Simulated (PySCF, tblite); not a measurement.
# C₅H₁₁FGeS: geometry, infrared bands and NMR shifts

Aim: predict the infrared bands and NMR shifts of C₅H₁₁FGeS (`CCC[C@@H]1S[C@@H]1[GeH2][F]`).

The runs use tblite 0.8.0 and PySCF 2.14.0, with density-fitted response routines of our own; the level of theory stands in each step. All values are computed, except where a source is named. Atoms are numbered from 0 throughout.

### 1 The starting structure

19 atoms, charge 0, multiplicity 1; geometry from: force field or distance geometry start.

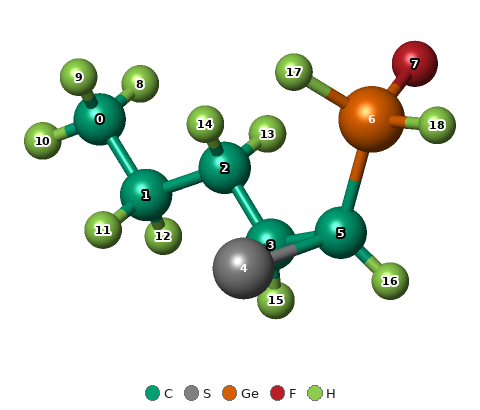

The starting geometry (carbon teal, sulfur grey, germanium orange, fluorine red, hydrogen green), atoms numbered.

### 2 Geometry optimisation with GFN2-xTB

Job settings and geometry (Å):

```
{"job": {"kind": "relax", "xc": "GFN2-xTB", "basis": "xTB"}, "charge": 0, "multiplicity": 1}
C     -2.696100     0.866100     0.427200
C     -1.849600    -0.200600    -0.241400
C     -0.345100     0.118400    -0.100000
C      0.490200    -0.960600    -0.786500
S      1.104300    -2.249100     0.408300
C      1.951700    -0.955200    -0.604700
Ge     2.791400     0.407500     0.533400
F      2.652300     1.983100    -0.223200
H     -2.523000     1.851100    -0.052300
H     -2.472100     0.940700     1.515400
H     -3.780800     0.604600     0.314700
H     -2.058800    -1.186800     0.254600
H     -2.127100    -0.275900    -1.296100
H     -0.143200     1.091000    -0.608300
H     -0.104900     0.226900     0.976500
H      0.145900    -1.374100    -1.741300
H      2.542300    -1.371100    -1.443800
H      2.123200     0.433200     1.936300
H      4.289600     0.060100     0.723900
```

The run is started by

```bash
$ OMP_NUM_THREADS=1 python probes_run.py task.json out
```

One launch serves the whole session: the jobs run in the order shown.

Output:

```text
step      E/eV     max force
  0    -713.94648    1.254
  1    -714.06702    0.763
  2    -714.13890    0.467
  3    -714.15901    0.431
  4    -714.17724    0.359
  5    -714.18903    0.270
  6    -714.20075    0.259
  7    -714.20686    0.210
  8    -714.21201    0.152
  9    -714.21580    0.140
 10    -714.21838    0.125
 11    -714.21989    0.114
 12    -714.22091    0.080
 13    -714.22177    0.069
 14    -714.22264    0.064
 15    -714.22352    0.073
 16    -714.22440    0.062
 17    -714.22517    0.055
 18    -714.22573    0.049
 19    -714.22615    0.042
 20    -714.22656    0.048
 21    -714.22703    0.055
 22    -714.22751    0.059
 23    -714.22797    0.063
 24    -714.22840    0.052
 25    -714.22881    0.052
 26    -714.22914    0.049
 27    -714.22940    0.030
 28    -714.22960    0.032
 29    -714.22980    0.031
 30    -714.22999    0.034
 31    -714.23014    0.026
 32    -714.23024    0.028
 33    -714.23033    0.026
 34    -714.23043    0.026
 35    -714.23055    0.027
 36    -714.23067    0.027
 37    -714.23080    0.029
 38    -714.23094    0.030
 39    -714.23107    0.026
 40    -714.23118    0.025
 41    -714.23127    0.020
 42    -714.23137    0.024
 43    -714.23147    0.026
 44    -714.23159    0.028
 45    -714.23171    0.023
 46    -714.23183    0.026
 47    -714.23197    0.029
 48    -714.23215    0.038
 49    -714.23236    0.037
 50    -714.23257    0.031
 51    -714.23277    0.031
 52    -714.23297    0.032
 53    -714.23321    0.048
 54    -714.23346    0.044
 55    -714.23366    0.029
 56    -714.23378    0.022
 57    -714.23388    0.024
 58    -714.23399    0.033
 59    -714.23413    0.039
 60    -714.23430    0.041
 61    -714.23444    0.028
 62    -714.23454    0.029
 63    -714.23465    0.033
 64    -714.23479    0.037
 65    -714.23500    0.047
 66    -714.23525    0.051
 67    -714.23549    0.045
 68    -714.23572    0.036
 69    -714.23597    0.036
 70    -714.23623    0.042
 71    -714.23646    0.035
 72    -714.23660    0.025
 73    -714.23668    0.019
 74    -714.23675    0.022
 75    -714.23682    0.021
 76    -714.23686    0.015
 77    -714.23689    0.014
 78    -714.23691    0.015
 79    -714.23692    0.014
 80    -714.23695    0.010
```

The steps of the relaxation: (not every step is listed)

```tsv
step	energy from step 0 (eV)	largest force (eV/Å)
0	0.0000	1.2539
1	-0.1205	0.7634
2	-0.1924	0.4669
3	-0.2125	0.4309
4	-0.2308	0.3592
5	-0.2426	0.2701
6	-0.2543	0.2586
7	-0.2604	0.2097
8	-0.2655	0.1520
14	-0.2762	0.0640
20	-0.2801	0.0480
26	-0.2827	0.0488
32	-0.2838	0.0283
38	-0.2845	0.0302
44	-0.2851	0.0280
50	-0.2861	0.0306
56	-0.2873	0.0221
62	-0.2881	0.0287
68	-0.2892	0.0356
74	-0.2903	0.0217
75	-0.2903	0.0208
76	-0.2904	0.0147
77	-0.2904	0.0137
78	-0.2904	0.0154
79	-0.2904	0.0137
80	-0.2905	0.0104
```

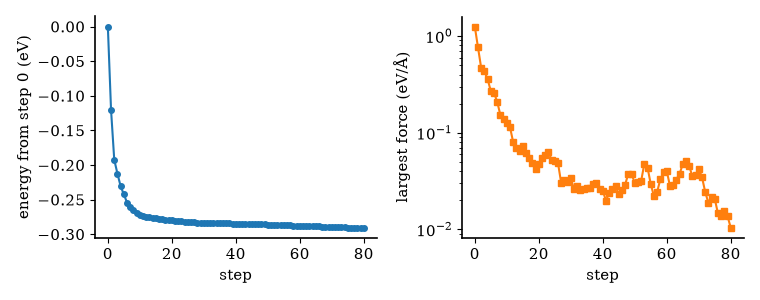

Energy and largest force along the relaxation.

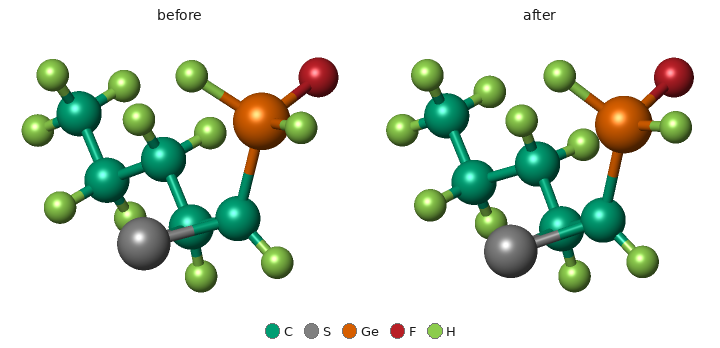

Before and after, at one scale.

Distances of close pairs at the start and the end, largest changes first:

```tsv
bond	before (Å)	after (Å)	change (Å)
C3–S4	1.861	1.803	-0.058
Ge6–H17	1.554	1.501	-0.053
Ge6–H18	1.550	1.503	-0.046
C0–H10	1.121	1.087	-0.034
S4–C5	1.849	1.816	-0.033
C1–H11	1.124	1.093	-0.031
C0–H9	1.114	1.088	-0.026
C2–C3	1.527	1.504	-0.023
```

The next job starts from the end point, and lists it.

### 3 Harmonic vibrations with GFN2-xTB

Job settings and geometry (Å):

```
{"job": {"kind": "ir", "xc": "GFN2-xTB", "basis": "xTB"}, "charge": 0, "multiplicity": 1}
C     -2.699093     0.857639     0.445717
C     -1.846402    -0.220314    -0.209339
C     -0.372497     0.175909    -0.252121
C      0.483692    -0.921832    -0.821907
S      0.954285    -2.271183     0.277544
C      1.938212    -0.983663    -0.541375
Ge     2.829045     0.278875     0.677505
F      2.560660     1.873979    -0.004697
H     -2.603650     1.798902    -0.091032
H     -2.388317     1.017288     1.475859
H     -3.746272     0.565769     0.445127
H     -1.944557    -1.155583     0.347118
H     -2.199382    -0.399296    -1.227854
H     -0.241902     1.071541    -0.867852
H     -0.027726     0.409664     0.761575
H      0.164799    -1.275130    -1.799657
H      2.566597    -1.384603    -1.332798
H      2.234215     0.399205     2.049966
H      4.328489     0.172082     0.660758
```

Output:

```text
mode    cm-1     km/mol
  1      39.4      4.57
  2      63.1      1.42
  3      69.9      1.47
  4      85.2      2.54
  5     105.0     10.50
  6     166.4      1.09
  7     206.2      7.84
  8     231.1      0.15
  9     293.0      0.68
 10     408.5     29.37
 11     420.3      5.81
 12     460.7     42.20
 13     475.2    130.78
 14     553.8     41.35
 15     614.7     14.50
 16     656.9    139.15
 17     671.2      6.06
 18     694.6     20.07
 19     774.0    222.71
 20     790.9     12.07
 21     896.5      1.47
 22     923.7      4.17
 23     957.6      5.17
 24    1003.7      2.39
 25    1024.5     20.54
 26    1089.5      4.68
 27    1098.5      2.39
 28    1127.5      3.85
 29    1188.3      4.40
 30    1223.0     15.64
 31    1227.5      0.87
 32    1260.7      4.74
 33    1274.2      1.22
 34    1335.7      7.66
 35    1366.2      6.93
 36    1417.8      1.67
 37    1451.0      2.48
 38    1493.7      0.16
 39    1502.3      3.83
 40    1503.6      2.53
 41    1938.5    174.76
 42    2004.5    451.74
 43    2927.2     30.02
 44    2946.6     10.62
 45    2969.9     40.33
 46    2970.3     14.11
 47    2981.7     24.94
 48    2994.2     35.25
 49    3034.3     45.33
 50    3037.3     36.04
 51    3044.6     31.24
```

The strongest bands and the atoms that carry them (share of the mass-weighted mode):

```tsv
cm⁻¹	km/mol	atoms
461	42.2	C5 24 %, C3 18 %, F7 15 %, Ge6 12 %
475	130.8	F7 64 %, Ge6 20 %
554	41.4	H18 41 %, H17 35 %, C5 12 %
657	139.2	H18 41 %, H17 28 %, S4 10 %
774	222.7	H17 48 %, H18 44 %
1938	174.8	H18 61 %, H17 38 %
2004	451.7	H17 61 %, H18 38 %
3034	45.3	H9 52 %, H8 38 %
```

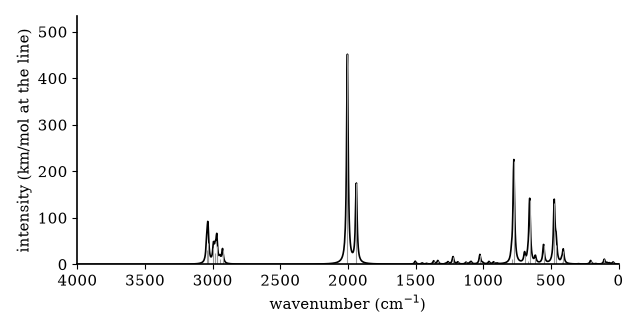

The infrared spectrum from these modes, unscaled. Lines are broadened to a width of 14 cm⁻¹ (Lorentzian).

### 4 Nuclear shieldings: PBE0/pcSseg-1

Same as in step 3 but for these lines:

```diff
@@ -1,2 +1,2 @@
-{"job": {"kind": "ir", "xc": "GFN2-xTB", "basis": "xTB"}, "charge": 0, "multiplicity": 1}
+{"job": {"kind": "nmr", "xc": "PBE0", "basis": "pcSseg-1"}, "charge": 0, "multiplicity": 1}
 C     -2.699093     0.857639     0.445717
```

Method: GIAO PBE0/pcSseg-1 NMR shielding, non-relativistic, gas phase.

Output:

```text
coarse grid: 72128 points
cycle   1  E = -2771.0738479324  dE =  1.514e-01  |g| = 1.083e+00  |ddm| = 4.025e+00
cycle   2  E = -2770.9094333276  dE =  1.644e-01  |g| = 1.483e+00  |ddm| = 1.540e+00
cycle   3  E = -2771.1944354362  dE = -2.850e-01  |g| = 2.379e-01  |ddm| = 1.042e+00
cycle   4  E = -2771.2025690397  dE = -8.134e-03  |g| = 6.507e-02  |ddm| = 1.790e-01
cycle   5  E = -2771.2031029787  dE = -5.339e-04  |g| = 6.988e-03  |ddm| = 4.367e-02
cycle   6  E = -2771.2031089669  dE = -5.988e-06  |g| = 4.558e-03  |ddm| = 1.174e-02
cycle   7  E = -2771.2031141424  dE = -5.175e-06  |g| = 9.618e-04  |ddm| = 5.173e-03
final grid: 151520 points
cycle   8  E = -2771.2031406445  dE =  2.379e-07  |g| = 1.471e-03  |ddm| = 2.858e-03
cycle   9  E = -2771.2031395963  dE =  1.048e-06  |g| = 2.493e-03  |ddm| = 3.813e-03
cycle  10  E = -2771.2031411830  dE = -1.587e-06  |g| = 1.154e-04  |ddm| = 2.535e-03
cycle  11  E = -2771.2031411858  dE = -2.830e-09  |g| = 2.767e-05  |ddm| = 1.432e-04
cycle  12  E = -2771.2031411859  dE = -1.392e-10  |g| = 5.679e-06  |ddm| = 2.171e-05
converged SCF energy = -2771.2031411859

GIAO shielding tensors (ppm)
atom      isotropic    diamagn.    paramagn.     s11        s22        s33       span
  0 C      170.353     245.110     -74.757    159.112    163.897    188.049     28.937
  1 C      159.026     247.220     -88.194    147.085    156.340    173.653     26.568
  2 C      142.698     249.113    -106.416    123.008    142.017    163.068     40.060
  3 C      143.156     250.239    -107.083    104.334    148.357    176.776     72.441
  4 S      684.354    1056.658    -372.304    238.244    713.054   1101.764    863.520
  5 C      155.863     260.537    -104.675    118.948    163.416    185.224     66.275
  6 Ge    1292.968    2753.150   -1460.182   1181.294   1263.253   1434.359    253.065
  7 F      410.011     477.390     -67.379    359.016    403.931    467.086    108.071
  8 H       30.685      29.001       1.684     26.150     28.998     36.907     10.757
  9 H       30.777      29.377       1.400     26.222     29.645     36.464     10.242
 10 H       30.386      26.842       3.543     25.483     27.332     38.342     12.860
 11 H       30.047      31.403      -1.356     24.257     32.208     33.678      9.421
 12 H       30.113      31.125      -1.012     25.017     29.943     35.379     10.362
 13 H       29.110      33.114      -4.004     23.632     29.982     33.717     10.085
 14 H       30.892      33.613      -2.721     24.395     33.579     34.701     10.306
 15 H       28.537      31.597      -3.060     22.053     26.055     37.503     15.450
 16 H       29.088      30.945      -1.856     21.594     25.855     39.817     18.223
 17 H       26.485      27.673      -1.188     20.804     22.308     36.343     15.539
 18 H       25.966      26.900      -0.934     18.972     20.981     37.945     18.973
```

Wall time 1.8 min (1 thread of AMD EPYC, shared host); peak memory 1 GiB.

The references, computed at this level on geometries of the same kind, shield at (ppm): ¹H TMS 31.72, ¹³C TMS 186.9, ¹⁹F CFCl3 170.9, ³³S CS2 504, ⁷³Ge GeMe4 1331. Their shielding less the atom's gives the shift. The references are single molecules in the gas phase, so shifts against H2O, NH3, PH3, H3PO4 or CFCl3 are not on the usual liquid scales and can be off by tens of ppm. Atoms listed in one row are averaged.

```tsv
atoms	environment	σ (ppm)	δ (ppm)
C2	sp3 CH2	142.7	44.2
C3	thiirane ring carbon	143.2	43.8
C5	thiirane ring carbon	155.9	31.1
C1	sp3 CH2	159.0	27.9
C0	methyl carbon	170.4	16.6
H18	hydrogen on a germanium bonded to C, F	25.97	5.75
H17	hydrogen on a germanium bonded to C, F	26.48	5.23
H15	hydrogen on a thiirane ring carbon	28.54	3.18
H16	hydrogen on a thiirane ring carbon	29.09	2.63
H13	hydrogen on an sp3 CH2	29.11	2.61
H11	hydrogen on an sp3 CH2	30.05	1.67
H12	hydrogen on an sp3 CH2	30.11	1.60
H8, H9, H10	hydrogen on a methyl carbon	30.62	1.10
H14	hydrogen on an sp3 CH2	30.89	0.83
S4	sulfide sulfur	684	-181
Ge6	germanium bonded to C, F, 2 H	1293	38
F7	fluorine bonded to Ge	410.0	-239.1
```

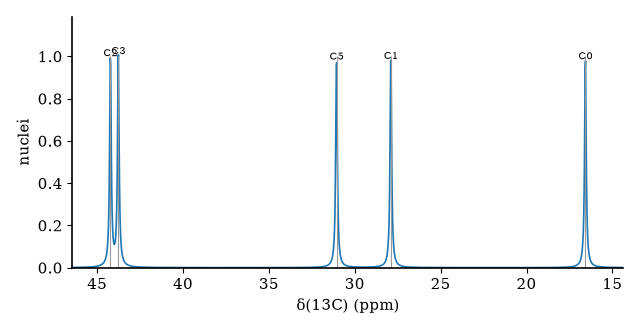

¹³C lines at the computed shifts, without couplings. Lines are broadened to a width of 0.11 ppm (Lorentzian).

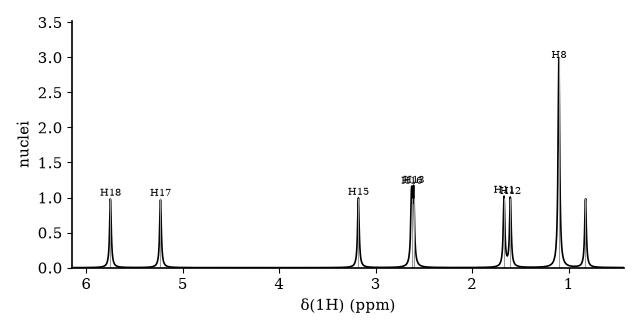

¹H lines at the computed shifts, without couplings. Lines are broadened to a width of 0.02 ppm (Lorentzian).

The run also stored atomic charges by several schemes (e):

```tsv
atoms	Mulliken	IAO	Hirshfeld	ESP fit
C0	-0.25	-0.42	-0.11	-0.45
C1	-0.27	-0.25	-0.07	0.00
C2	-0.17	-0.25	-0.07	0.10
C3	-0.24	-0.15	-0.02	-0.26
S4	-0.04	-0.01	-0.05	-0.19
C5	-0.53	-0.43	-0.11	-0.18
Ge6	0.84	0.95	0.44	0.66
F7	-0.51	-0.55	-0.27	-0.38
```

Mulliken charges:

C0 -0.25; C1 -0.27; C2 -0.17; C3 -0.24; S4 -0.04; C5 -0.53; Ge6 0.84; F7 -0.51; H8 0.11; H9 0.11; H10 0.12; H11 0.13; H12 0.12; H13 0.15; H14 0.13; H15 0.16; H16 0.17; H17 0.00; H18 -0.01

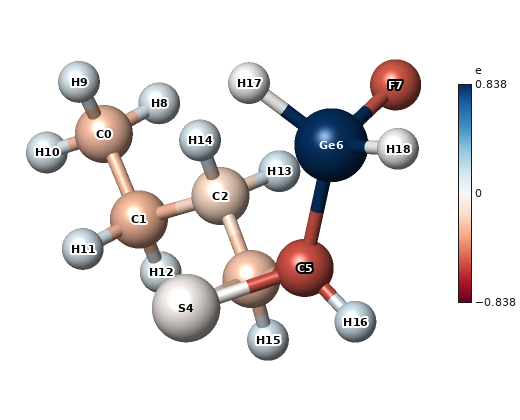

Mulliken charges, as colours on the atoms.

Mayer bond orders: C0–C1 1.07, C1–C2 1.03, C2–C3 1.00, C3–S4 0.95, S4–C5 0.92, C5–Ge6 0.81, Ge6–F7 0.77, C5–C3 0.93.

Ring of atoms C3, S4, C5: NICS(0) -47.7, NICS(1) -8.3, NICS(1)zz -22.8 ppm (means of both faces).

The two faces differ (NICS(1)zz -20.2 and -25.3 ppm).

In rings of three or four atoms NICS is ruled by the nearby σ bonds, so it says little on aromaticity.

### 5 Results

```
                                                              quantity                                                     value
                             strongest single infrared mode (GFN2-xTB)                                     2004 cm⁻¹, 452 km/mol
                                          zero-point energy (GFN2-xTB)                                             90.1 kcal/mol
                                ¹³C shifts against TMS (PBE0/pcSseg-1)                          44.2, 43.8, 31.1, 27.9, 16.6 ppm
¹H shifts against TMS (PBE0/pcSseg-1, means over atoms taken as alike)  5.75, 5.23, 3.18, 2.63, 2.61, 1.67, 1.60, 1.10, 0.83 ppm
                                ³³S shifts against CS2 (PBE0/pcSseg-1)                                                  -181 ppm
                             ⁷³Ge shifts against GeMe4 (PBE0/pcSseg-1)                                                    38 ppm
                              ¹⁹F shifts against CFCl3 (PBE0/pcSseg-1)                                                -239.1 ppm
```

The optimisation took 80 steps and gained 0.290 eV; among the close pairs (by a distance rule), C3–S4 changed most, from 1.861 to 1.803 Å. All 51 modes are real, so the xTB geometry is a minimum. The strongest single mode, at 2004 cm⁻¹, moves mainly H17 and H18. GFN2-xTB is a fitted tight-binding method: band positions and strengths are rough. Its intensities can rank the bands wrongly. At PBE0/pcSseg-1: Shielding is most anisotropic at S4 (span 864 ppm, paramagnetic term -372 ppm). Spin-orbit coupling is left out, which matters for shieldings and couplings at and beside the heavy atoms.
